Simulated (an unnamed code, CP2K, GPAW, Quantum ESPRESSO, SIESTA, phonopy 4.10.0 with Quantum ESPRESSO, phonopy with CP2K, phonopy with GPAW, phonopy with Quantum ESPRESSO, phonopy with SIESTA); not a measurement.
# Rb3SeI (Pm-3m): zone-centre modes from displaced atoms

Is this structure of Rb3SeI (Pm-3m) stable at the zone centre, and do the programs agree?

Program: Quantum ESPRESSO 7.5. Level of theory: DFT LDA, plane waves, GBRV ultrasoft pseudopotentials (first level). Results are calculated unless marked as measured.

The structure was built from a prototype and need not be the compound's stable phase.

### 1. Starting point

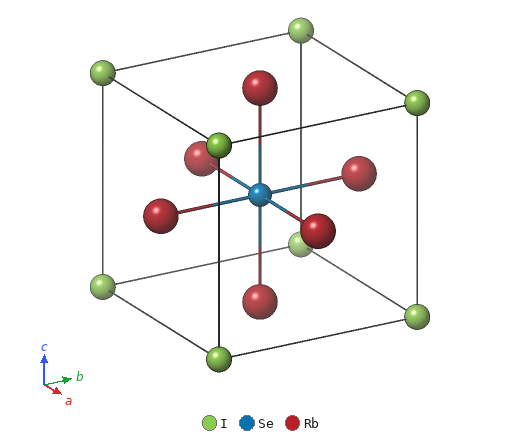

Start, viewed from a free direction; iodine green, selenium blue, rubidium red. Some periodic images of atoms are drawn too.

As a file:

```cif
data_structure
_symmetry_space_group_name_H-M 'Pm-3m'
_symmetry_Int_Tables_number 221
_cell_length_a 6.6500
_cell_length_b 6.6500
_cell_length_c 6.6500
_cell_angle_alpha 90.000
_cell_angle_beta 90.000
_cell_angle_gamma 90.000
_cell_volume 294.08
loop_
_atom_site_label
_atom_site_type_symbol
_atom_site_symmetry_multiplicity
_atom_site_Wyckoff_symbol
_atom_site_fract_x
_atom_site_fract_y
_atom_site_fract_z
_atom_site_occupancy
I1 I 1 a 0.00000 0.00000 0.00000 1
Se1 Se 1 b 0.50000 0.50000 0.50000 1
Rb1 Rb 3 c 0.50000 0.50000 0.00000 1
```

### 2. A probe with smearing

A cheap run with smearing and empty bands tells whether the crystal has a gap, which sets the smearing width and the k meshes later on.

This step: DFT LDA, scalar-relativistic, plane waves, PAW; PAW set soft_1 (unnamed code).

input.yaml reads:

```yaml
crystal:
  lattice:
    - [6.65, 0.0, 0.0]
    - [0.0, 6.65, 0.0]
    - [0.0, 0.0, 6.65]
  atoms:
    - { symbol: I, position: [0.0, 0.0, 0.0] }
    - { symbol: Se, position: [0.5, 0.5, 0.5] }
    - { symbol: Rb, position: [0.5, 0.5, 0.0] }
    - { symbol: Rb, position: [0.5, 0.0, 0.5] }
    - { symbol: Rb, position: [0.0, 0.5, 0.5] }
kpoints:
  mp_grid: { grid: [4, 4, 4] }
hamiltonian:
  xc: lda
  pseudopotentials: { kind: paw, paw: { folder: soft_1 }, xc_functional: pbe }
scf:
  occupations: { method: gaussian, width: 0.1 }
output:
  forces: true
  stress: true
  eigenvalues: true
```

The run is started by

```sh
$ dft run input.yaml --threads 4 --pin off --max-ram 9216MiB --backend cpu --events-out ev --progress --plain --runs-dir out
```

Numbers of over 12 decimals in the logs are rounded to 6 here.

Log:

```text
Engine: dft, aarch64-unknown-linux-gnu
Pseudopotentials: kind: paw
Pseudopotential: I, paw, valence charge 17, recommended cutoff 420 eV (normal), soft_1/I.paw
Pseudopotential: Se, paw, valence charge 16, recommended cutoff 420 eV (normal), soft_1/Se.paw
Pseudopotential: Rb, paw, valence charge 9, recommended cutoff 420 eV (normal), soft_1/Rb.paw
Functional definition: SPW92
  exchange = slater_x
  correlation = pw_c
Crystal: 5 atoms, lattice volume = 294.080 Å³
Basis set: ecut = 420 eV, 5743 PW (Γ)
Bands: 36, of which v1, the nominal top of the filled ones, is band 30 counted from 1 (29 counted from 0)
Symmetry: 48 space group operations
Space group: Pm-3m (ITA 221), of the structure as read, at distance tolerance 6.7e-5 Å
k-points: 10 of 64
Non-local potential: I, projectors of the file, l = 0: 2, l = 1: 2, l = 2: 2, l = 3: 1
Non-local potential: Se, projectors of the file, l = 0: 2, l = 1: 2, l = 2: 3, l = 3: 1
[...]
--- Forces (eV/Å), atoms counted from 1 ---
  atom   1  I     -0.00000000    -0.00000000    -0.00000000
  atom   2  Se     0.00000000    -0.00000000     0.00000000
  atom   3  Rb     0.00000000    -0.00000000     0.00000000
  atom   4  Rb    -0.00000000     0.00000000    -0.00000000
  atom   5  Rb     0.00000000     0.00000000     0.00000000
  max |Σ_I F_I| component: 4.40e-30 eV/Å
--- Stress (GPa, compression-positive) ---
       -1.373511       0.000000       0.000000
       -0.000000      -1.373511       0.000000
        0.000000       0.000000      -1.373511
  P = ⅓ Tr σ = -1.3735 GPa (-13.735 kbar)
--- Band table (eV; the first three rows and the last of 10) ---
  k-point 0: bands = [... 26 lower, 0.1527, 1.7749, 1.7749, 1.7749, 2.8967, 4.7402, 4.7402, 5.6337, ... 1 higher]
  k-point 1: bands = [... 26 lower, 0.1485, 1.3593, 1.7329, 1.7329, 3.3959, 4.8938, 5.0155, 5.7837, ... 1 higher]
  k-point 2: bands = [... 26 lower, 0.1443, 1.0347, 1.6929, 1.6929, 4.2208, 4.4876, 5.4824, 6.0279, ... 1 higher]
  k-point 9: bands = [... 26 lower, 0.0729, 0.9405, 0.9405, 0.9405, 5.3410, 5.3410, 5.3410, 5.4756, ... 1 higher]
[key lines of the parts left out:]
SCF converged after 10 iterations
Free energy (F): -22256.727210 eV
Fermi energy:    2.340697 eV
```

Run time: 1.8 s. Hardware: 4 threads of Arm Neoverse V2, shared host; peak memory 0.58 GiB; 6.6 s of CPU time.

Worked out from the results:

| Property | Result |
| --- | --- |
| pressure | -1.374 GPa |
| gap on the k-mesh | 1.122 eV |
| volume per atom | 58.82 Å³ |

A gap of 1.1 eV opens on this mesh, so the crystal is taken as an insulator; the start stands at -1.4 GPa.

### 3. Relaxing the cell, Quantum ESPRESSO LDA

A level has its own equilibrium cell, which is sought here; levels that aren't relaxed below take the first one's cell. Plane waves with GBRV ultrasoft potentials: the basis doesn't move with the atoms and converges with the cutoff.

This step: DFT LDA, plane waves, GBRV ultrasoft pseudopotentials (Quantum ESPRESSO 7.5).

relax.py reads:

```python
import os
import numpy as np
from ase.io import read, write
from ase.calculators.espresso import Espresso, EspressoProfile
from ase.constraints import FixSymmetry
from ase.optimize import BFGS
from ase.filters import FrechetCellFilter

def calculator(label):
    return Espresso(profile=EspressoProfile(command='mpirun -n 4 pw.x -nk 4', pseudo_dir=os.path.abspath('pseudo')), directory=label,
                    pseudopotentials={'I': 'I.upf', 'Se': 'Se.upf', 'Rb': 'Rb.upf'}, kpts=(4, 4, 4),
                    input_data=dict(ecutwfc=54.0, ecutrho=324.0, occupations='smearing', smearing='gaussian', degauss=0.002, conv_thr=1e-10,
                                    mixing_beta=0.7, electron_maxstep=200, tprnfor=True, tstress=True, disk_io='none'))

atoms = read('POSCAR')
atoms.set_constraint(FixSymmetry(atoms, symprec=1e-3))
atoms.calc = calculator('relax')
opt = BFGS(FrechetCellFilter(atoms), trajectory='relax.traj')
if not opt.run(fmax=0.002, steps=80):
    raise RuntimeError('relaxation not converged')
print('cell', atoms.cell.cellpar().round(4), 'volume per atom', round(atoms.get_volume() / len(atoms), 4))
```

POSCAR reads:

```
I  Se Rb
 1.0000000000000000
     6.6500000000000004    0.0000000000000000    0.0000000000000000
     0.0000000000000000    6.6500000000000004    0.0000000000000000
     0.0000000000000000    0.0000000000000000    6.6500000000000004
 I   Se  Rb 
   1   1   3
Direct
  0.0000000000000000  0.0000000000000000  0.0000000000000000
  0.5000000000000000  0.5000000000000000  0.5000000000000000
  0.5000000000000000  0.5000000000000000  0.0000000000000000
  0.5000000000000000  0.0000000000000000  0.5000000000000000
  0.0000000000000000  0.5000000000000000  0.5000000000000000
```

The run is started by

```sh
$ python relax.py
```

Log:

```text
[clock times left out]
Step          Energy          fmax
BFGS:    0    -3647.059536        0.509080
BFGS:    1    -3647.070546        0.498529
BFGS:    2    -3647.269330        0.151073
BFGS:    3    -3647.283905        0.039198
BFGS:    4    -3647.284991        0.002150
BFGS:    5    -3647.284993        0.000046
cell [ 6.2913  6.2913  6.2913 90.     90.     90.    ] volume per atom 49.8024
```

The steps of the relaxation:

| step | energy less that of the first step (eV) | volume (Å³) |
| --- | --- | --- |
| 1 | 0.0000 | 294.08 |
| 2 | -0.0110 | 292.80 |
| 3 | -0.2098 | 259.69 |
| 4 | -0.2244 | 246.49 |
| 5 | -0.2255 | 249.15 |
| 6 | -0.2255 | 249.01 |

| conventional cell, symmetrised | before | after | change |
| --- | --- | --- | --- |
| a (Å) | 6.650 | 6.291 | -5.4 % |
| b (Å) | 6.650 | 6.291 | -5.4 % |
| c (Å) | 6.650 | 6.291 | -5.4 % |
| volume (Å³/atom) | 58.82 | 49.80 | -15.3 % |

The relaxed structure:

```
CELL_PARAMETERS angstrom
6.29130 0.00000 0.00000
0.00000 6.29130 0.00000
0.00000 0.00000 6.29130
ATOMIC_POSITIONS crystal
I 0.00000 0.00000 0.00000
Se 0.50000 0.50000 0.50000
Rb 0.50000 0.50000 0.00000
Rb 0.50000 0.00000 0.50000
Rb 0.00000 0.50000 0.50000
```

Worked out from the results:

- volume per atom: 49.80 Å³

The cutoff is raised for this step, since the stress converges more slowly than the forces and a low one would shrink the cell.

### 4. Forces on displaced atoms, Quantum ESPRESSO LDA (own cell)

At the zone centre all cells move alike, so single atoms of the unit cell are moved, by 0.02 Å along the few directions that symmetry leaves unlike.

forces.py reads:

```python
import os
import numpy as np
from ase.io import read, write
from ase.calculators.espresso import Espresso, EspressoProfile
from glob import glob

def calculator(label):
    return Espresso(profile=EspressoProfile(command='mpirun -n 4 pw.x -nk 4', pseudo_dir=os.path.abspath('pseudo')), directory=label,
                    pseudopotentials={'I': 'I.upf', 'Se': 'Se.upf', 'Rb': 'Rb.upf'}, kpts=(4, 4, 4),
                    input_data=dict(ecutwfc=40.0, ecutrho=240.0, occupations='smearing', smearing='gaussian', degauss=0.002, conv_thr=1e-10,
                                    mixing_beta=0.7, electron_maxstep=200, tprnfor=True, tstress=False, disk_io='none'))

forces = []
for name in sorted(glob('POSCAR-*')):
    atoms = read(name, format='vasp')
    atoms.calc = calculator(name.replace('POSCAR', 'disp'))
    forces.append(atoms.get_forces())
    print(name, 'energy', round(atoms.get_potential_energy(), 6), 'eV  largest force', round(float(abs(forces[-1]).max()), 5), 'eV/A', flush=True)
np.save('forces.npy', np.array(forces))
```

POSCAR reads:

```
I  Se Rb
 1.0000000000000000
     6.2912955000000021    0.0000000000000000    0.0000000000000000
     0.0000000000000000    6.2912955000000021    0.0000000000000000
     0.0000000000000000    0.0000000000000000    6.2912955000000021
 I   Se  Rb 
   1   1   3
Direct
  0.0000000000000000  0.0000000000000000  0.0000000000000000
  0.5000000000000000  0.5000000000000000  0.5000000000000000
  0.5000000000000000  0.5000000000000000  0.0000000000000000
  0.5000000000000000  0.0000000000000000  0.5000000000000000
  0.0000000000000000  0.5000000000000000  0.5000000000000000
```

displace.py reads:

```python
import phonopy
from phonopy.interface.calculator import read_crystal_structure, write_supercells_with_displacements

cell, info = read_crystal_structure('POSCAR', interface_mode='vasp')
ph = phonopy.Phonopy(cell, supercell_matrix=[1, 1, 1], primitive_matrix='P')
ph.generate_displacements(distance=0.02)
write_supercells_with_displacements('vasp', ph.supercell, ph.supercells_with_displacements)
ph.save('phonopy_disp.yaml')
print(len(ph.supercells_with_displacements), 'displaced supercells of', len(ph.supercell), 'atoms')
```

The run is started by

```sh
$ python displace.py
$ python forces.py
```

Log:

```text
POSCAR-001 energy -3647.283762 eV  largest force 0.00592 eV/A
POSCAR-002 energy -3647.282859 eV  largest force 0.07101 eV/A
POSCAR-003 energy -3647.28322 eV  largest force 0.06306 eV/A
```

The largest force components lie between 0.0059 and 0.071 eV/Å. The forces are taken at 40 Ry, well under the cutoff of the relaxation, so they carry a larger basis error.

### 5. From forces to phonons, Quantum ESPRESSO LDA (own cell)

Forces over shifts give the constants, symmetry fills in the rest, and the drift of the forces is removed so that the acoustic modes vanish at Γ.

phonons.py reads:

```python
import numpy as np
import phonopy

ph = phonopy.load('phonopy_disp.yaml', produce_fc=False, is_nac=False)
f = np.load('forces.npy')
ph.forces = f - f.mean(axis=1, keepdims=True)
ph.produce_force_constants()
ph.symmetrize_force_constants()
ph.run_qpoints([[0, 0, 0]])
print('THz', np.round(ph.qpoints.frequencies[0], 3))
ph.set_irreps([0, 0, 0], degeneracy_tolerance=0.05)
ph.show_irreps()
```

The run is started by

```sh
$ python phonons.py
```

Log:

```text
THz [-1.15  -1.15  -1.15  -0.867 -0.867 -0.867  0.     0.     0.     1.349
  1.349  1.349  4.74   4.74   4.74 ]

-------------------------------
  Irreducible representations
-------------------------------
q-point: [0. 0. 0.]
Point group: m-3m
Point group at q-point: m-3m

Original rotation matrices:

     1         2         3         4         5         6
 --------  --------  --------  --------  --------  --------
  1  0  0  -1  0  0   0 -1  0   0  1  0  -1  0  0   1  0  0
  0  1  0   0 -1  0   1  0  0  -1  0  0   0 -1  0   0  1  0
  0  0  1   0  0 -1   0  0  1   0  0 -1   0  0  1   0  0 -1

     7         8         9        10        11        12
 --------  --------  --------  --------  --------  --------
  0  1  0   0 -1  0   1  0  0  -1  0  0   0 -1  0   0  1  0
 -1  0  0   1  0  0   0 -1  0   0  1  0  -1  0  0   1  0  0
  0  0  1   0  0 -1   0  0 -1   0  0  1   0  0 -1   0  0  1

    13        14        15        16        17        18
 --------  --------  --------  --------  --------  --------
 -1  0  0   1  0  0   0  1  0   0 -1  0   0  0  1   0  0 -1
  0  1  0   0 -1  0   1  0  0  -1  0  0   1  0  0  -1  0  0
  0  0 -1   0  0  1   0  0 -1   0  0  1   0  1  0   0 -1  0

    19        20        21        22        23        24
 --------  --------  --------  --------  --------  --------
  0  0  1   0  0 -1   0  0  1   0  0 -1   0  0  1   0  0 -1
  0 -1  0   0  1  0  -1  0  0   1  0  0   0  1  0   0 -1  0
  1  0  0  -1  0  0   0 -1  0   0  1  0  -1  0  0   1  0  0

    25        26        27        28        29        30
 --------  --------  --------  --------  --------  --------
  0  0 -1   0  0  1   0  0 -1   0  0  1   0  0 -1   0  0  1
  1  0  0  -1  0  0   0 -1  0   0  1  0  -1  0  0   1  0  0
  0 -1  0   0  1  0  -1  0  0   1  0  0   0  1  0   0 -1  0

    31        32        33        34        35        36
 --------  --------  --------  --------  --------  --------
  0  0 -1   0  0  1   0  1  0   0 -1  0   1  0  0  -1  0  0
[...]
37        38        39        40        41        42
 --------  --------  --------  --------  --------  --------
[...]
43        44        45        46        47        48
 --------  --------  --------  --------  --------  --------
[...]
Transformation matrix:

 1.000  0.000  0.000
 0.000  1.000  0.000
 0.000  0.000  1.000

Rotation matrices after transformation matrix:

     E         i        C4        S4       C4^2       sgh
 --------  --------  --------  --------  --------  --------
[...]
C4        S4       C4^2       sgh       C2        sgd
 --------  --------  --------  --------  --------  --------
[...]
C4^2       sgh       C2        sgd       C3        S6
 --------  --------  --------  --------  --------  --------
[...]
C2        sgd       C3        S6        C4        S4
 --------  --------  --------  --------  --------  --------
[...]
C3        S6        C2        sgd       C3        S6
 --------  --------  --------  --------  --------  --------
[...]
C4        S4        C3        S6        C4        S4
 --------  --------  --------  --------  --------  --------
[...]
0  1  0   0 -1  0   0  0  1   0  0 -1   0  0  1   0  0 -1
  1  0  0  -1  0  0   1  0  0  -1  0  0   0 -1  0   0  1  0

    C3        S6        C2        sgd       C3        S6
 --------  --------  --------  --------  --------  --------
  0 -1  0   0  1  0  -1  0  0   1  0  0   0 -1  0   0  1  0
  0  0  1   0  0 -1   0  0  1   0  0 -1   0  0 -1   0  0  1
 -1  0  0   1  0  0   0  1  0   0 -1  0   1  0  0  -1  0  0

    C2        sgd       C3        S6        C4        S4
 --------  --------  --------  --------  --------  --------
 -1  0  0   1  0  0   0  1  0   0 -1  0   1  0  0  -1  0  0
  0  0 -1   0  0  1   0  0 -1   0  0  1   0  0 -1   0  0  1
  0 -1  0   0  1  0  -1  0  0   1  0  0   0  1  0   0 -1  0

Character table:

  1 (  -1.150): T1u
    ( 3,   0.0) ( 3, 180.0) ( 1,   0.0) ( 1, 180.0) ( 1, 180.0) ( 1,   0.0)
    ( 1,   0.0) ( 1, 180.0) ( 1, 180.0) ( 1,   0.0) ( 1, 180.0) ( 1,   0.0)
    ( 1, 180.0) ( 1,   0.0) ( 1, 180.0) ( 1,   0.0) ( 0,   0.0) ( 0,   0.0)
    ( 1, 180.0) ( 1,   0.0) ( 0,   0.0) ( 0,   0.0) ( 1,   0.0) ( 1, 180.0)
    ( 0,   0.0) ( 0,   0.0) ( 1, 180.0) ( 1,   0.0) ( 0,   0.0) ( 0,   0.0)
    ( 1,   0.0) ( 1, 180.0) ( 0,   0.0) ( 0,   0.0) ( 1,   0.0) ( 1, 180.0)
    ( 0,   0.0) ( 0,   0.0) ( 1, 180.0) ( 1,   0.0) ( 0,   0.0) ( 0,   0.0)
    ( 1, 180.0) ( 1,   0.0) ( 0,   0.0) ( 0,   0.0) ( 1,   0.0) ( 1, 180.0)

  4 (  -0.867): T2u
    ( 3,   0.0) ( 3, 180.0) ( 1, 180.0) ( 1,   0.0) ( 1, 180.0) ( 1,   0.0)
    ( 1, 180.0) ( 1,   0.0) ( 1, 180.0) ( 1,   0.0) ( 1,   0.0) ( 1, 180.0)
    ( 1, 180.0) ( 1,   0.0) ( 1,   0.0) ( 1, 180.0) ( 0,   0.0) ( 0,   0.0)
    ( 1,   0.0) ( 1, 180.0) ( 0,   0.0) ( 0,   0.0) ( 1, 180.0) ( 1,   0.0)
    ( 0,   0.0) ( 0,   0.0) ( 1,   0.0) ( 1, 180.0) ( 0,   0.0) ( 0,   0.0)
    ( 1, 180.0) ( 1,   0.0) ( 0,   0.0) ( 0,   0.0) ( 1, 180.0) ( 1,   0.0)
    ( 0,   0.0) ( 0,   0.0) ( 1,   0.0) ( 1, 180.0) ( 0,   0.0) ( 0,   0.0)
    ( 1,   0.0) ( 1, 180.0) ( 0,   0.0) ( 0,   0.0) ( 1, 180.0) ( 1,   0.0)

  7 (  -0.000): T1u
[...]
10 (   1.349): T1u
[...]
13 (   4.740): T1u
    ( 3,   0.0) ( 3, 180.0) ( 1,   0.0) ( 1, 180.0) ( 1, 180.0) ( 1,   0.0)
    ( 1,   0.0) ( 1, 180.0) ( 1, 180.0) ( 1,   0.0) ( 1, 180.0) ( 1,   0.0)
    ( 1, 180.0) ( 1,   0.0) ( 1, 180.0) ( 1,   0.0) ( 0,   0.0) ( 0,   0.0)
    ( 1, 180.0) ( 1,   0.0) ( 0,   0.0) ( 0,   0.0) ( 1,   0.0) ( 1, 180.0)
    ( 0,   0.0) ( 0,   0.0) ( 1, 180.0) ( 1,   0.0) ( 0,   0.0) ( 0,   0.0)
    ( 1,   0.0) ( 1, 180.0) ( 0,   0.0) ( 0,   0.0) ( 1,   0.0) ( 1, 180.0)
    ( 0,   0.0) ( 0,   0.0) ( 1, 180.0) ( 1,   0.0) ( 0,   0.0) ( 0,   0.0)
    ( 1, 180.0) ( 1,   0.0) ( 0,   0.0) ( 0,   0.0) ( 1,   0.0) ( 1, 180.0)
```

Worked out from the results:

```
highest optical zone-centre mode (no LO-TO term) : 158.1 cm⁻¹
lowest optical zone-centre mode                  : -38.37 cm⁻¹
```

No LO-TO term; unit eigenvectors of the mass-weighted matrix. Modes at Γ, with each element's share of the kinetic energy (negative means imaginary):

| mode | frequency (cm⁻¹) | symmetry | I % | Se % | Rb % |
| --- | --- | --- | --- | --- | --- |
| 1 | -38.4 | T1u | 53 | 1 | 47 |
| 2 | -38.4 | T1u | 53 | 1 | 47 |
| 3 | -38.4 | T1u | 53 | 1 | 47 |
| 4 | -28.9 | T2u | 0 | 0 | 100 |
| 5 | -28.9 | T2u | 0 | 0 | 100 |
| 6 | -28.9 | T2u | 0 | 0 | 100 |
| 7 | 0.0 | T1u | 27 | 17 | 55 |
| 8 | 0.0 | T1u | 27 | 17 | 55 |
| 9 | 0.0 | T1u | 27 | 17 | 55 |
| 10 | 45.0 | T1u | 20 | 37 | 43 |
| 11 | 45.0 | T1u | 20 | 37 | 43 |
| 12 | 45.0 | T1u | 20 | 37 | 43 |
| 13 | 158.1 | T1u | 0 | 45 | 55 |
| 14 | 158.1 | T1u | 0 | 45 | 55 |
| 15 | 158.1 | T1u | 0 | 45 | 55 |

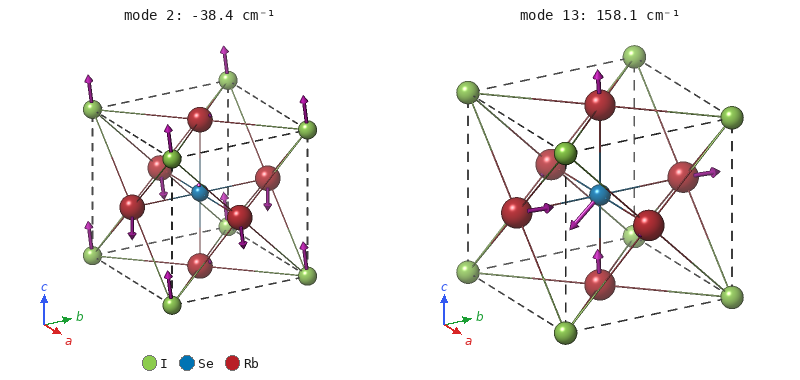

Displacement patterns of modes 2 and 13 at Γ; arrows are exaggerated. Some periodic images of atoms are drawn too.

The lowest optical mode at Γ is imaginary, 38i cm⁻¹.

### 6. The level's own cell, SIESTA LDA DZP

A level has its own equilibrium cell, which is sought here; levels that aren't relaxed below take the first one's cell. Strictly confined atomic orbitals (DZP) keep the basis small; forces then carry an error of the basis and a ripple from the real-space grid.

This step: DFT LDA, numerical atomic orbitals (DZP), PseudoDojo norm-conserving pseudopotentials converted to PSML (SIESTA 5.4.2).

relax.py reads:

```python
import os
import numpy as np
from ase.io import read, write
from ase.units import Rydberg
from ase.calculators.siesta import Siesta
from ase.calculators.siesta.parameters import Species
from ase.constraints import FixSymmetry
from ase.optimize import BFGS
from ase.filters import FrechetCellFilter

def calculator(label):
    return Siesta(label='siesta', directory=label, command='mpirun -n 4 siesta < PREFIX.fdf > PREFIX.out', xc='PW92', basis_set='DZP',
                  energy_shift=0.005 * Rydberg, mesh_cutoff=800 * Rydberg, spin='non-polarized', pseudo_path=os.path.abspath('pseudo'), symlink_pseudos=True,
                  species=[Species(symbol=e, basis_set='DZP', pseudopotential=e + '.psml') for e in ['I', 'Se', 'Rb']],
                  fdf_arguments={'kgrid.MonkhorstPack': ['4 0 0 0.0', '0 4 0 0.0', '0 0 4 0.0'], 'SCF.DM.Tolerance': 1e-6, 'MaxSCFIterations': 200, 'SCF.MustConverge': True,
                                 'ElectronicTemperature': '0.01 eV', 'SCF.Mixer.Weight': 0.2, 'SCF.Mixer.History': 8, 'Diag.ParallelOverK': True,
                                 'Grid.CellSampling': ['0.5 0.5 0.0', '0.5 0.0 0.5', '0.0 0.5 0.5']})

atoms = read('POSCAR')
atoms.set_constraint(FixSymmetry(atoms, symprec=1e-3))
atoms.calc = calculator('relax')
opt = BFGS(FrechetCellFilter(atoms), trajectory='relax.traj')
if not opt.run(fmax=0.002, steps=80):
    raise RuntimeError('relaxation not converged')
print('cell', atoms.cell.cellpar().round(4), 'volume per atom', round(atoms.get_volume() / len(atoms), 4))
```

POSCAR is that of step 4.

The run is started by

```sh
$ python relax.py
```

Log:

```text
[clock times left out]
Step          Energy          fmax
BFGS:    0    -5867.246610        0.204434
BFGS:    1    -5867.248361        0.196666
BFGS:    2    -5867.271234        0.003457
BFGS:    3    -5867.271237        0.000110
cell [ 6.3904  6.3904  6.3904 90.     90.     90.    ] volume per atom 52.1944
```

Relaxation path:

| step | energy less that of the first step (eV) | volume (Å³) |
| --- | --- | --- |
| 1 | 0.0000 | 249.01 |
| 2 | -0.0018 | 249.45 |
| 3 | -0.0246 | 260.77 |
| 4 | -0.0246 | 260.97 |

| conventional cell, symmetrised | before | after | change |
| --- | --- | --- | --- |
| a (Å) | 6.291 | 6.390 | +1.6 % |
| b (Å) | 6.291 | 6.390 | +1.6 % |
| c (Å) | 6.291 | 6.390 | +1.6 % |
| volume (Å³/atom) | 49.80 | 52.19 | +4.8 % |

Final coordinates:

```
I Se Rb
1.0
     6.39045    0.00000    0.00000
     0.00000    6.39045    0.00000
     0.00000    0.00000    6.39045
I Se Rb
1 1 3
Direct
  0.00000 0.00000 0.00000
  0.50000 0.50000 0.50000
  0.50000 0.50000 0.00000
  0.50000 0.00000 0.50000
  0.00000 0.50000 0.50000
```

Worked out from the results:

- volume per atom: 52.19 Å³

Its volume is 4.8 % above that of the first level, more than one functional should allow: the basis or the potentials of one of the two are at fault.

(Part 1 of 3 ends here.)

[Host names and launcher messages were left out of these logs when they were recorded.]

[Logs are printed without paths, hosts, clocks, repeated set-up lines and the standing remarks that a program may print on its own settings, such as how far it seeks lower states.]

[Hosts, paths, dates, database ids (printed as entryN), source tags and the programs' standing remarks are cut or masked in the printed files.]
